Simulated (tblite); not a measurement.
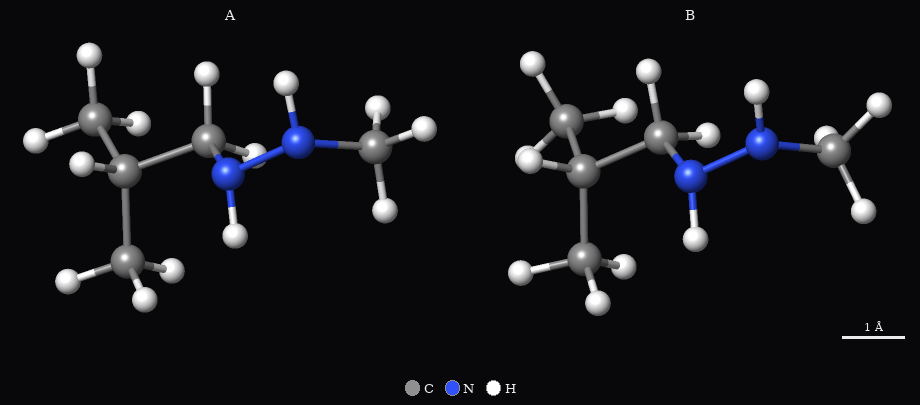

Two geometries of C5H14N2, drawn at one scale. One is the start of a relaxation, the other its converged end. The picture is a ball-and-stick view, seen at a tilt.

Level of theory: tblite 0.8.0, GFN2-xTB geometry optimisation, gas phase. 

> Which of the two is the end point?

Structure A is the relaxed one. An H atom moves most after the best rigid fit: 0.69 Å. Largest moves by element: H 0.69 Å, C 0.22 Å, N 0.13 Å. Some distances before and after: N–N 1.367 → 1.410 Å, C–N 1.418 → 1.457 Å, C–C 1.495 → 1.532 Å, C–H 1.122 → 1.088 Å. Among the angles between lasting bonds that change: N–N–H 116.6° → 107.6°, C–N–H 117.2° → 110.4°, C–C–C 116.9° → 111.3°. Among other motions, groups turn about C–N by about 40°, C–C by about 25°. The energy falls by 15.2 kcal/mol in 93 geometry steps. The run took 1.4 s on 1 thread of AMD EPYC, with other jobs on the host.
